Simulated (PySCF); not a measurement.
Geometry relaxation, with input and output: C2H6BF

The run: geometry relaxation of C2H6BF. Method and program: PBE0-D3(BJ)/def2-SVPD geometry optimisation, gas phase (PySCF 2.14.0).

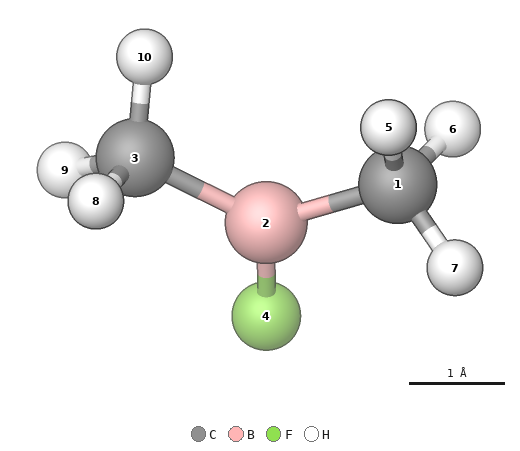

Fig. 1: The input geometry (ball-and-stick view, seen at a tilt; atoms are numbered from 1 in the order of the input).

### Key numbers

```tsv
quantity	value
outcome	converged
total energy	−204.223561 hartree
dipole moment	1.46 D
point group	C1
hardware	1 CPU thread, shared host
wall time	20 s
peak memory	0.57 GiB
```

### Input file
```
{"job": {"xc": "PBE0", "basis": "def2-SVPD", "d3": "d3bj", "grid": 2, "kind": "geom"}, "charge": 0, "multiplicity": 1}
C     -1.055721     0.587884     0.716241
B     -0.085862     0.266375    -0.487739
C      1.112688    -0.759387    -0.422196
F     -0.294237     0.909057    -1.630231
H     -0.678596     0.253478     1.677755
H     -2.012634     0.092261     0.553096
H     -1.273892     1.651791     0.780105
H      1.986996    -0.266860     0.002899
H      1.401751    -1.121641    -1.405361
H      0.899505    -1.612957     0.215433
```

The first line tells a small driver script what to run in PySCF; the rest is the geometry in Å.

Command:
```bash
OMP_NUM_THREADS=1 python <driver script> task.json out
```

### What the program printed
```
step   0  E = -204.22234828  max force = 0.017195
step   1  E = -204.22352577  max force = 0.002483
step   2  E = -204.22355258  max force = 0.000956
step   3  E = -204.22356138  max force = 0.000330
optimisation converged
```

### Trajectory as extended XYZ (Å, eV, eV/Å), 4 frames, from step=0 to step=3
```
10
Properties=species:S:1:pos:R:3:forces:R:3 step=0 energy=-5557.17315
C    -1.0557    0.5879    0.7162    0.4781  -0.0160  -0.4810
B    -0.0859    0.2664   -0.4877    0.1662  -0.4894   0.8842
C     1.1127   -0.7594   -0.4222   -0.5772   0.3597  -0.2495
F    -0.2942    0.9091   -1.6302   -0.0972   0.2824  -0.5197
H    -0.6786    0.2535    1.6778    0.1831  -0.1838   0.3697
H    -2.0126    0.0923    0.5531   -0.3883  -0.2369  -0.1170
H    -1.2739    1.6518    0.7801   -0.0950   0.4387  -0.0271
H     1.9870   -0.2669    0.0029    0.3411   0.2661   0.2286
H     1.4018   -1.1216   -1.4054    0.1135  -0.1082  -0.4106
H     0.8995   -1.6130    0.2154   -0.1244  -0.3126   0.3225
10
Properties=species:S:1:pos:R:3:forces:R:3 step=1 energy=-5557.20519
C    -1.0033    0.6946    0.7281   -0.0720  -0.0096   0.1014
B    -0.1223    0.2671   -0.4897   -0.0128   0.0816  -0.1277
C     0.9942   -0.8247   -0.4804    0.1003  -0.0643   0.0298
F    -0.3490    0.9080   -1.6535    0.0049  -0.0296   0.0502
H    -0.6034    0.3743    1.7002   -0.0009  -0.0078  -0.0197
H    -1.9926    0.2145    0.6110    0.0342   0.0049   0.0055
H    -1.1935    1.7782    0.7520    0.0254  -0.0175  -0.0441
H     1.9018   -0.3705   -0.0400   -0.0384  -0.0164   0.0020
H     1.2652   -1.1843   -1.4825   -0.0305   0.0259  -0.0025
H     0.7468   -1.6828    0.1631   -0.0102   0.0328   0.0050
10
Properties=species:S:1:pos:R:3:forces:R:3 step=2 energy=-5557.20592
C    -1.0014    0.6919    0.7275   -0.0374   0.0109   0.0159
B    -0.1226    0.2710   -0.4960   -0.0020   0.0111  -0.0223
C     0.9932   -0.8233   -0.4775    0.0432  -0.0099  -0.0242
F    -0.3501    0.9104   -1.6592    0.0069  -0.0262   0.0492
H    -0.5965    0.3708    1.6967    0.0084  -0.0004  -0.0116
H    -1.9889    0.2098    0.6131    0.0047   0.0007   0.0017
H    -1.1905    1.7751    0.7479    0.0023   0.0046  -0.0116
H     1.8984   -0.3706   -0.0334   -0.0076  -0.0033   0.0029
H     1.2638   -1.1841   -1.4789   -0.0036   0.0018  -0.0024
H     0.7383   -1.6765    0.1683   -0.0149   0.0106   0.0026
10
Properties=species:S:1:pos:R:3:forces:R:3 step=3 energy=-5557.20616
C    -1.0037    0.6932    0.7278    0.0066  -0.0075  -0.0115
B    -0.1214    0.2695   -0.4934   -0.0013  -0.0074   0.0030
C     0.9959   -0.8245   -0.4778   -0.0042   0.0170  -0.0032
F    -0.3493    0.9074   -1.6559   -0.0015   0.0017  -0.0020
H    -0.5978    0.3761    1.6976    0.0044   0.0052   0.0050
H    -1.9900    0.2095    0.6146   -0.0052  -0.0026   0.0004
H    -1.1921    1.7765    0.7406   -0.0013   0.0055   0.0007
H     1.9003   -0.3739   -0.0314    0.0077  -0.0003   0.0041
H     1.2645   -1.1825   -1.4806    0.0003  -0.0022   0.0016
H     0.7372   -1.6770    0.1669   -0.0055  -0.0093   0.0019
```

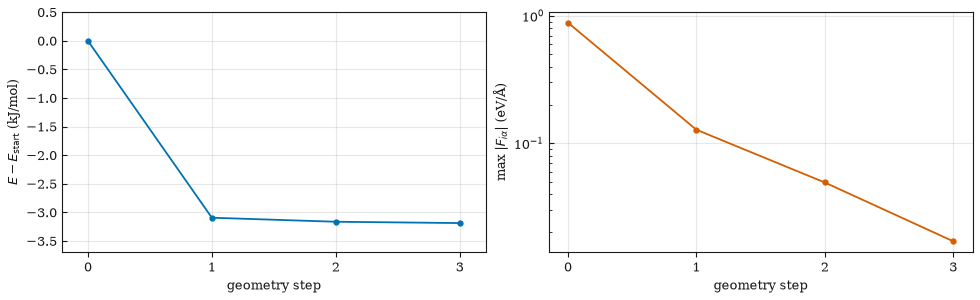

Fig. 2: Progress of the relaxation, step by step (steps are counted from 0).

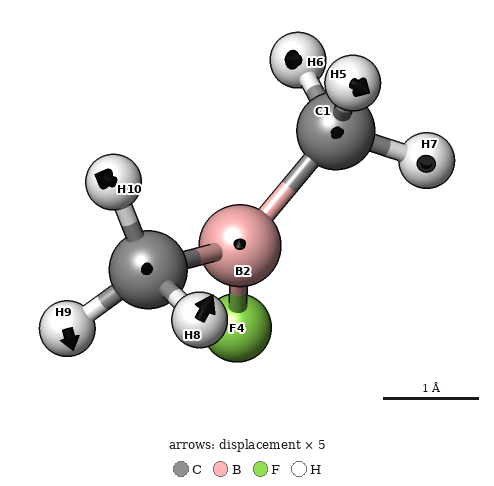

Fig. 3: The starting structure with the displacements as black arrows, magnified 5 times (ball-and-stick view, seen at a tilt). The two geometries are laid on each other by the best rigid fit. The largest move after the best rigid fit is that of H8, 0.063 Å. Largest moves by element: H 0.063 Å, C 0.023 Å, B 0.019 Å, F 0.014 Å. Among the contacts that change: B2–F4 1.327 → 1.345 Å, B2–C3 1.579 → 1.564 Å, C1–B2 1.579 → 1.565 Å, C1–H5 1.086 → 1.098 Å. The energy falls by 3.18 kJ/mol in 3 geometry steps. The largest force component goes from 0.88 to 0.017 eV/Å. (Atoms are counted from 1 in the order of the input.)

Hardware used: one thread of Arm Neoverse V2. The machine was shared with other jobs.
